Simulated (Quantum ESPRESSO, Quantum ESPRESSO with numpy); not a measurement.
## Mg2SO (invented, alpha-NaFeO2 type): polar coupling, polarons and model mobilities

Estimate the carrier mobilities of Mg2SO (invented, alpha-NaFeO2 type) from masses, dielectric constants, phonons and deformation potentials. The cell was relaxed beforehand at this level; its volume lies 6.1 % over that of the starting entry.

Calculated with Quantum ESPRESSO 7.5; DFT PBE, scalar-relativistic, plane waves, GBRV ultrasoft pseudopotentials.

### Step 1. The structure

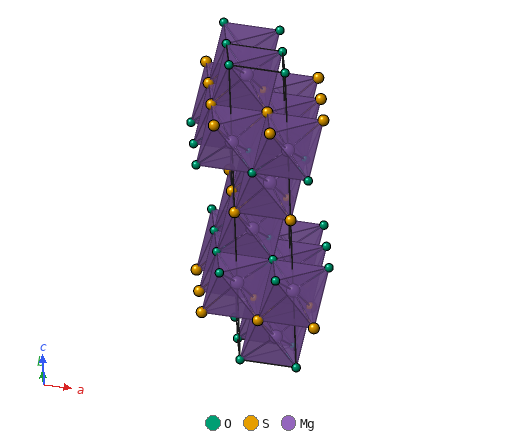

Start, viewed slightly off an axis; oxygen teal, sulfur orange, magnesium purple. 1×2×1 cells are drawn. This picture shows the conventional cell, with its axes. Bonds to atoms that aren't drawn are left out. Some periodic images of atoms are drawn too.

Structure file:

```cif
data_structure
_symmetry_space_group_name_H-M 'P 1'
_symmetry_Int_Tables_number 1
_cell_length_a 5.8757
_cell_length_b 5.8757
_cell_length_c 5.8757
_cell_angle_alpha 33.281
_cell_angle_beta 33.281
_cell_angle_gamma 33.281
_cell_volume 54.38
loop_
_atom_site_label
_atom_site_type_symbol
_atom_site_fract_x
_atom_site_fract_y
_atom_site_fract_z
_atom_site_occupancy
O1 O 0.00000 0.00000 0.00000 1
S2 S 0.50000 0.50000 0.50000 1
Mg3 Mg 0.26146 0.26146 0.26146 1
Mg4 Mg 0.73854 0.73854 0.73854 1
```

### Step 2. Ground state

The self-consistent density of the unstrained cell, on which its band runs build.

Contents of scf.in:

```
&control
   calculation = 'scf'
   prefix = 'x'
   outdir = './tmp'
   pseudo_dir = './pseudo'
   tprnfor = .true.
   tstress = .true.
/
&system
   ibrav = 0
   nat = 4
   ntyp = 3
   ecutwfc = 45.0
   ecutrho = 270.0
   occupations = 'fixed'
   nbnd = 18
/
&electrons
   conv_thr = 1.0d-12
   mixing_beta = 0.7
   electron_maxstep = 100
/
ATOMIC_SPECIES
 O      15.9990  O.upf
 S      32.0600  S.upf
 Mg     24.3050  Mg.upf
CELL_PARAMETERS angstrom
     1.682589007    0.971443216    5.545207388
    -1.682589007    0.971443216    5.545207388
     0.000000000   -1.942886432    5.545207388
ATOMIC_POSITIONS crystal
 O      0.000000000   0.000000000   0.000000000
 S      0.500000000   0.500000000   0.500000000
 Mg     0.261461713   0.261461713   0.261461713
 Mg     0.738538287   0.738538287   0.738538287
K_POINTS automatic
 9 9 9 0 0 0
```

Launch:

```bash
$ OMP_NUM_THREADS=1 mpirun -n 4 pw.x -nk 4 -in scf.in > scf.out
```

The log of the run:

```text
Program PWSCF v.7.5

     This program is part of the open-source Quantum ESPRESSO suite
     for quantum simulation of materials; please cite
         "P. Giannozzi et al., J. Phys.:Condens. Matter 21 395502 (2009);
         "P. Giannozzi et al., J. Phys.:Condens. Matter 29 465901 (2017);
         "P. Giannozzi et al., J. Chem. Phys. 152 154105 (2020);
     in publications or presentations arising from this work. More details at

     Message from routine setup:
[...]
Total force =     0.000012     Total SCF correction =     0.000001

     Computing stress (Cartesian axis) and pressure

          total   stress  (Ry/bohr**3)                   (kbar)     P=       -0.43
  -0.00000272  -0.00000000  -0.00000000           -0.40       -0.00       -0.00
   0.00000000  -0.00000272  -0.00000000            0.00       -0.40       -0.00
   0.00000000  -0.00000000  -0.00000335            0.00       -0.00       -0.49

     Writing all to output data dir ./tmp/x.save/ :
     XML data file, charge density, pseudopotentials, collected wavefunctions

   JOB DONE.
[key lines of the parts left out:]
!    total energy              =    -307.44118358 Ry
convergence has been achieved in  12 iterations
```

Elapsed: 41 s, on 4 MPI ranks of Arm Neoverse V1, shared host; peak memory 0.11 GiB.

This step gave:

```
free energy                  : -4182.9504 eV
energy per atom              : -1045.7376 eV
volume per atom              : 13.60 Å³
pressure                     : -0.04300 GPa
gap on the ground-state mesh : 0.9661 eV
```

At this level the gap is 0.97 eV on the k-mesh of the self-consistent run, which can miss the band edges.

### Step 3. Curvature at the band edges

Central differences along 13 directions give the curvature at each extremum. Two step lengths are used, which the caption names.

Contents of bands.in:

```
&control
  verbosity = 'high'
   calculation = 'bands'
   prefix = 'x'
   outdir = './tmp'
   pseudo_dir = './pseudo'
/
&system
  nbnd = 26
   ibrav = 0
   nat = 4
   ntyp = 3
   ecutwfc = 45.0
   ecutrho = 270.0
   occupations = 'fixed'
/
&electrons
  diago_full_acc = .true.
  diago_thr_init = 1.0d-9
   conv_thr = 1.0d-12
   mixing_beta = 0.7
   electron_maxstep = 100
/
ATOMIC_SPECIES
 O      15.9990  O.upf
 S      32.0600  S.upf
 Mg     24.3050  Mg.upf
CELL_PARAMETERS angstrom
     1.682589007    0.971443216    5.545207388
    -1.682589007    0.971443216    5.545207388
     0.000000000   -1.942886432    5.545207388
ATOMIC_POSITIONS crystal
 O      0.000000000   0.000000000   0.000000000
 S      0.500000000   0.500000000   0.500000000
 Mg     0.261461713   0.261461713   0.261461713
 Mg     0.738538287   0.738538287   0.738538287
K_POINTS crystal
 106
   0.000000000  0.000000000  0.000000000 1
   0.002142339 -0.002142339  0.000000000 1
   0.001236880  0.001236880 -0.002473760 1
   0.007060377  0.007060377  0.007060377 1
   0.002389469 -0.000640256 -0.001749212 1
   0.000640256 -0.002389469  0.001749212 1
   0.006507303  0.003477578  0.004992441 1
  -0.003477578 -0.006507303 -0.004992441 1
      [... 98 more points cut here ...]
```

Launch:

```bash
$ OMP_NUM_THREADS=1 mpirun -n 4 pw.x -nk 4 -in bands.in > bands.out
```

The log of the run:

```text
[banner, memory and clock lines left out]
Program PWSCF v.7.5

     Atomic positions and unit cell read from directory:
     ./tmp/x.save/

     Message from routine setup:
     using ibrav=0 with symmetry is DISCOURAGED, use correct ibrav instead

     G-vector sticks info

     bravais-lattice index     =            0
     lattice parameter (alat)  =      11.1035  a.u.
     unit-cell volume          =     366.9958 (a.u.)^3
     number of atoms/cell      =            4
     number of atomic types    =            3
     number of electrons       =        32.00
[...]
k = 0.0075 0.0000-0.0000 (  1889 PWs)   bands (ev):

[...]
k = 0.0000 0.0075 0.0000 (  1889 PWs)   bands (ev):

[...]
k =-0.0000 0.0000 0.0075 (  1889 PWs)   bands (ev):

[...]
20.3977  21.1863

     [... levels at further points cut ...]
          k = 0.0162-0.0162-0.0162 (  1881 PWs)   bands (ev):

[...]
-10.0245  -5.1250   2.0376   5.1330   5.1376   6.4211   8.0075   8.0165
     8.9979  13.8955  16.2892  16.3031  17.3279  17.3765  17.3960  18.1055
    20.4183  21.1583

     XML data file, pseudopotentials, collected wavefunctions
```

Run time: 28 s. Hardware: 4 MPI ranks; peak memory 0.08 GiB; 1.9 min of CPU time.

Numbers from this step:

```yaml
gap: 0.9662 eV
least_direct_gap_at_the_extrema: 0.9662 eV
```

Principal masses from central differences at 0.008 and 0.03 1/Å; none where several bands meet, where no mass tensor could be fitted or where the gap at the point is too small for a parabola; 0.04 and 0.08 1/Å away from Γ, extrapolated to zero step, since the plane-wave count jumps with k. Band extrema:

```
      band  point  k1  k2  k3  valleys in the zone  degeneracy  E - E_VBM (eV)  direct gap there (eV)  m1 (m_e)  m2 (m_e)  m3 (m_e)  DOS mass of one valley (m_e)  conductivity mass (m_e)  non-parabolicity (1/eV)
conduction      Γ   0   0   0                    1           1          0.9662                 0.9662     0.212     0.304     0.304                          0.27                    0.266                        -
   valence      Γ   0   0   0                    1           2               0                 0.9662         -         -         -                             -                        -                        -
```

The refined gap is 0.966 eV, within a few meV of the value on the ground-state mesh.

### Step 4. Deformation potentials

Levels of different cells share no zero. Differences between bands need none; single edges are taken against the potential at the nuclei and a deep semicore band.

This step: DFT PBE, scalar-relativistic, plane waves, GBRV ultrasoft pseudopotentials (Quantum ESPRESSO with numpy post-processing).

This step gave:

```yaml
modulus_for_uniform_scaling_voigt: 98 GPa
conduction_volume_potential: -1.569 eV, from the deepest semicore band
valence_volume_potential: 0.188 eV, from the deepest semicore band
longitudinal_constants: 165.2, 165.2, 205.5 GPa, along x, y and z of the run's Cartesian frame, ions relaxed
effective_acoustic_potentials: 1.68, 6.45 eV, electrons and holes, as the scattering model takes them: the volume part, with a shear part where a uniaxial potential or b and d were obtained; below cubic symmetry the r.m.s. over the strain directions that were run, each counted once
bulk_modulus: 98 GPa
volume_deformation_potential_of_the_gap: -1.758 eV, dE_gap/dlnV
pressure_coefficient_of_the_gap: 16.8 meV/GPa
```

Central differences at +-0.01; hydro per unit volume strain; mean over a degenerate set; potential at the nuclei: smooth potential under a Gaussian of 0.2 Å, mean over atoms; neither reference gives absolute potentials. Deformation, by row:

```
strain        band  point  kx (Å⁻¹)  ky (Å⁻¹)  kz (Å⁻¹)  dE/d(strain), from the electrostatic potential at the nuclei (eV)  the same from the deepest semicore band (eV)  lowest branch less the mean (eV)  highest branch less the mean (eV)
 hydro  conduction      Γ         0         0         0                                                             -2.755                                        -1.569                                 -                                  -
 hydro     valence      Γ         0         0         0                                                             -0.997                                         0.188                                 0                                  0
    xx  conduction      Γ         0         0         0                                                             -2.548                                        -1.368                                 -                                  -
    xx     valence      Γ         0         0         0                                                             -4.518                                        -3.337                            -4.537                              4.537
    zz  conduction      Γ         0         0         0                                                             -3.125                                        -1.935                                 -                                  -
    zz     valence      Γ         0         0         0                                                              5.983                                         7.173                                 0                                  0
```

One per cent more volume, by uniform scaling, moves the gap of 0.97 eV by -18 meV.

### Step 5. Linear response at Γ

Polar scattering is set by the two dielectric constants and the longitudinal optical modes, which linear response at the zone centre gives.

This step: DFT PBE, scalar-relativistic, plane waves, GBRV ultrasoft pseudopotentials (Quantum ESPRESSO 7.5).

Contents of ph.in:

```
phonons
&inputph
   prefix = 'x'
   outdir = './tmp'
   fildyn = 'g.dyn'
   tr2_ph = 1.0d-16
   epsil = .true.
/
0.000000000 0.000000000 0.000000000
```

scf.in is that of step 2.

Launch:

```bash
$ OMP_NUM_THREADS=1 mpirun -n 4 ph.x -nk 4 -in ph.in > ph.out
```

The log of the run:

```text
[banner, memory and clock lines left out]
Program PHONON v.7.5

     ./tmp/x.save/

     IMPORTANT: XC functional enforced from input :
     Exchange-correlation= PBE
                           (   1   4   3   4   0   0   0)
     Any further DFT definition will be discarded
     Please, verify this is what you really want

     G-vector sticks info

     Check: negative core charge=   -0.000002
     Reading collected, re-writing distributed wavefunctions in ./tmp/

     Number and degeneracy of irreps per q-point
       N         xq(1)         xq(2)         xq(3)   N irreps
[...]
**************************************************************************

     Mode symmetry, D_3d (-3m)  point group:

     freq (   1-   2) =         -8.1  [cm-1]   --> E_u  L_3'       I
     freq (   3-   3) =         -5.2  [cm-1]   --> A_2u L_2'       I
     freq (   4-   5) =        165.5  [cm-1]   --> E_u  L_3'       I
     freq (   6-   7) =        207.0  [cm-1]   --> E_g  L_3        R
     freq (   8-   9) =        264.8  [cm-1]   --> E_u  L_3'       I
     freq (  10-  10) =        273.0  [cm-1]   --> A_2u L_2'       I
     freq (  11-  11) =        389.1  [cm-1]   --> A_2u L_2'       I
     freq (  12-  12) =        422.9  [cm-1]   --> A_1g L_1        R
```

Elapsed: 29 min, on 4 MPI ranks; peak memory 0.2 GiB.

ε∞:

```
4.78 0.00 0.00
0.00 4.78 0.00
0.00 0.00 4.60
```

Born charge (rows field, columns displacement), before the sum rule (e), principal values of the symmetric part by kind of site:

```
atom  atoms with these values    low  middle   high   mean
  O1                        1  -2.55   -2.25  -2.25  -2.35
  S2                        1  -2.03   -2.03  -1.95  -2.00
 Mg3                        2   2.13    2.13   2.25   2.17
```

In full for O1:

```
-2.25  0.00  0.00
 0.00 -2.25  0.00
 0.00  0.00 -2.55
```

Normalised displacements of the dynamical-matrix file; no sum rule. Modes at Γ, with each element's share of the kinetic energy (negative means imaginary):

```
mode  frequency (cm⁻¹)     symmetry  O %  S %  Mg %
   1              -8.1   E_u L_3' I   17   33    50
   2              -8.1   E_u L_3' I   17   33    50
   3              -5.2  A_2u L_2' I   17   33    50
   4             165.5   E_u L_3' I   83    6    11
   5             165.5   E_u L_3' I   83    6    11
   6             207.0    E_g L_3 R    0    0   100
   7             207.0    E_g L_3 R    0    0   100
   8             264.8   E_u L_3' I    0   61    39
   9             264.8   E_u L_3' I    0   61    39
  10             273.0  A_2u L_2' I   28   23    49
  11             389.1  A_2u L_2' I   55   43     1
  12             422.9   A_1g L_1 R    0    0   100
```

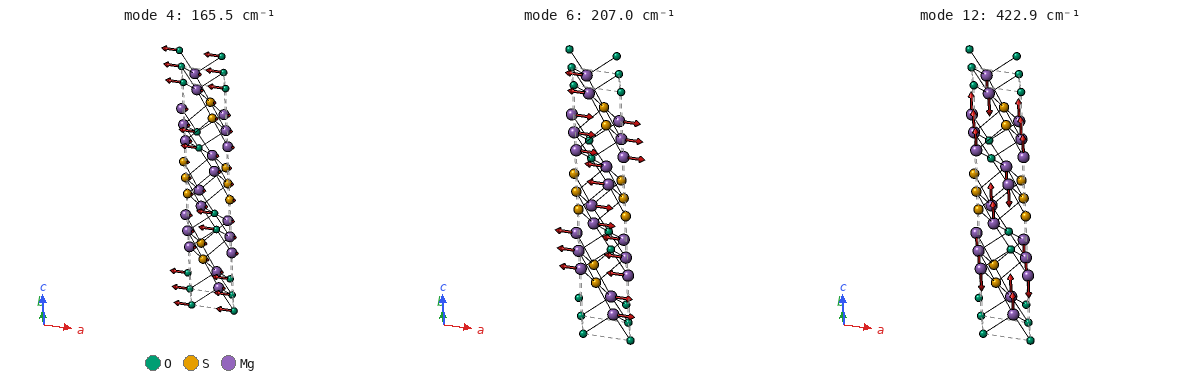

Displacement patterns of modes 4, 6 and 12 at Γ; arrows are exaggerated. Bonds to atoms that aren't drawn are left out. 1×2×1 conventional cells are drawn. Some periodic images of atoms are drawn too.

### Step 6. Modes, infrared intensities and the static constant

The dynamical matrix is diagonalised with the sum rule, and the modes' dipoles give the ionic part of the static constant.

Contents of dynmat.in:

```
&input
   fildyn = 'g.dyn'
   asr = 'simple'
   fileig = 'dynmat.eig'
   lperm = .true.
/
```

Launch:

```bash
$ dynmat.x -in dynmat.in > dynmat.out
```

The log of the run:

```text
[banner, memory and clock lines left out]
Program DYNMAT v.7.5

     Reading Dynamical Matrix from file g.dyn
     ...Force constants read
     ...epsilon and Z* read
     A direction for q was not specified:TO-LO splitting will be absent

     Polarizability (A^3 units)
     multiply by 0.446432 for Clausius-Mossotti correction
        16.354919    0.000000   -0.000000
         0.000000   16.354919   -0.000000
        -0.000000   -0.000000   15.586334

     IR activities are in (D/A)^2/amu units

# mode   [cm-1]    [THz]      IR
    1     -0.00   -0.0000    0.0000
[...]
freq (    8) =       7.942342 [THz] =     264.928001 [cm-1]
[...]
freq (    9) =       7.942342 [THz] =     264.928001 [cm-1]
[...]
freq (   10) =       8.184750 [THz] =     273.013866 [cm-1]
[...]
freq (   11) =      11.664795 [THz] =     389.095684 [cm-1]
[...]
freq (   12) =      12.679736 [THz] =     422.950457 [cm-1]
[...]
( -0.000000   0.000000     0.000000   0.000000    -0.707107   0.000000   )
 (  0.000000   0.000000    -0.000000   0.000000     0.707107   0.000000   )
 **************************************************************************
```

The job ended after 0.46 s (1 thread; peak memory 0.14 GiB).

Unit eigenvectors of the mass-weighted matrix after the sum rule; no LO-TO term. Modes at Γ, with each element's share of the kinetic energy:

```
mode  frequency (cm⁻¹)     symmetry  O %  S %  Mg %
   1               0.0   E_u L_3' I   17   33    50
   2               0.0   E_u L_3' I   17   33    50
   3               0.0  A_2u L_2' I   17   33    50
   4             165.6   E_u L_3' I   83    6    11
   5             165.6   E_u L_3' I   83    6    11
   6             207.2    E_g L_3 R    0    0   100
   7             207.2    E_g L_3 R    0    0   100
   8             264.9   E_u L_3' I    0   61    39
   9             264.9   E_u L_3' I    0   61    39
  10             273.0  A_2u L_2' I   28   23    49
  11             389.1  A_2u L_2' I   55   43     1
  12             423.0   A_1g L_1 R    0    0   100
```

Each mode apart, no LO-TO term. Lines of the infrared spectrum (strongest = 100):

```
position (cm⁻¹)  lines merged        label  IR intensity, relative
            166             2   E_u L_3' I                      86
            207             2    E_g L_3 R                     0.0
            265             2   E_u L_3' I                      94
            273             1  A_2u L_2' I                     100
            389             1  A_2u L_2' I                     3.5
            423             1   A_1g L_1 R                     0.0
```

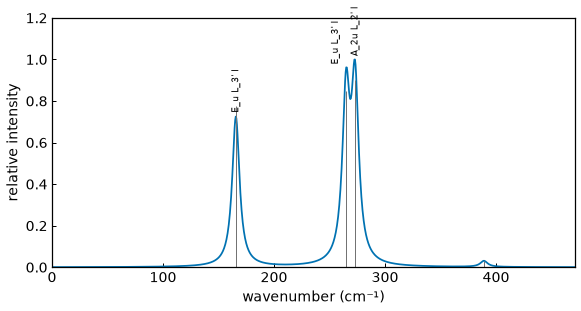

The infrared spectrum, broadened with Lorentzians of width 8 cm⁻¹; bars mark the lines.

ε₀ (ions relaxed, fixed cell):

```
23.21  0.00  0.00
 0.00 23.21  0.00
 0.00  0.00 15.84
```

### Step 7. Zone-centre modes with the field of longitudinal waves

Contents of dynmat.in:

```
&input
   fildyn = 'g.dyn'
   asr = 'simple'
   fileig = 'dynmat.eig'
   q(1) = 1.0
   q(2) = 0.0
   q(3) = 0.0
/
```

Launch:

```bash
$ dynmat.x -in dynmat.in > dynmat.out
```

The log of the run:

```text
[banner, memory and clock lines left out]
Program DYNMAT v.7.5

     Reading Dynamical Matrix from file g.dyn
     ...Force constants read
     ...epsilon and Z* read

     Polarizability (A^3 units)
     multiply by 0.446432 for Clausius-Mossotti correction
        16.354919    0.000000   -0.000000
         0.000000   16.354919   -0.000000
        -0.000000   -0.000000   15.586334

     IR activities are in (D/A)^2/amu units

# mode   [cm-1]    [THz]      IR
    1     -0.00   -0.0000    0.0000
    2      0.00    0.0000    0.0000
    3      0.00    0.0000    0.0000
[...]
freq (    8) =       7.942342 [THz] =     264.928001 [cm-1]
[...]
freq (    9) =       8.184750 [THz] =     273.013866 [cm-1]
[...]
freq (   10) =      11.664795 [THz] =     389.095684 [cm-1]
[...]
freq (   11) =      12.679736 [THz] =     422.950457 [cm-1]
[...]
freq (   12) =      13.668833 [THz] =     455.943186 [cm-1]
[...]
(  0.472761   0.000000    -0.000000   0.000000     0.000000   0.000000   )
 (  0.472761   0.000000     0.000000   0.000000    -0.000000   0.000000   )
 **************************************************************************
```

Elapsed: 0.46 s, on 1 thread; peak memory 0.14 GiB.

### Step 8. Zone-centre modes with the field of longitudinal waves

Contents of dynmat.in:

```
&input
   fildyn = 'g.dyn'
   asr = 'simple'
   fileig = 'dynmat.eig'
   q(1) = 0.0
   q(2) = 0.0
   q(3) = 1.0
/
```

Launch:

```bash
$ dynmat.x -in dynmat.in > dynmat.out
```

The log of the run:

```text
[banner, memory and clock lines left out]
Program DYNMAT v.7.5

     Reading Dynamical Matrix from file g.dyn
     ...Force constants read
     ...epsilon and Z* read

     Polarizability (A^3 units)
     multiply by 0.446432 for Clausius-Mossotti correction
        16.354919    0.000000   -0.000000
         0.000000   16.354919   -0.000000
        -0.000000   -0.000000   15.586334

     IR activities are in (D/A)^2/amu units

# mode   [cm-1]    [THz]      IR
    1     -0.00   -0.0000    0.0000
    2      0.00    0.0000    0.0000
    3      0.00    0.0000    0.0000
[...]
freq (    8) =       7.942342 [THz] =     264.928001 [cm-1]
[...]
freq (    9) =       7.942342 [THz] =     264.928001 [cm-1]
[...]
freq (   10) =      11.500387 [THz] =     383.611613 [cm-1]
[...]
freq (   11) =      12.679736 [THz] =     422.950457 [cm-1]
[...]
freq (   12) =      15.403392 [THz] =     513.801865 [cm-1]
[...]
( -0.000000   0.000000    -0.000000   0.000000     0.398634   0.000000   )
 (  0.000000   0.000000     0.000000   0.000000     0.398634   0.000000   )
 **************************************************************************
```

The job ended after 0.46 s (1 thread; peak memory 0.14 GiB).

[end of part 1 of 2]

[Launcher and loader lines and one remark on files are left out of these logs.]

[Logs are printed without paths, hosts, clocks, repeated set-up lines and the standing remarks that a program may print on its own settings, such as how far it seeks lower states.]

[Hosts, paths, dates, database ids (printed as entryN), source tags and the programs' standing remarks are cut or masked in the printed files.]
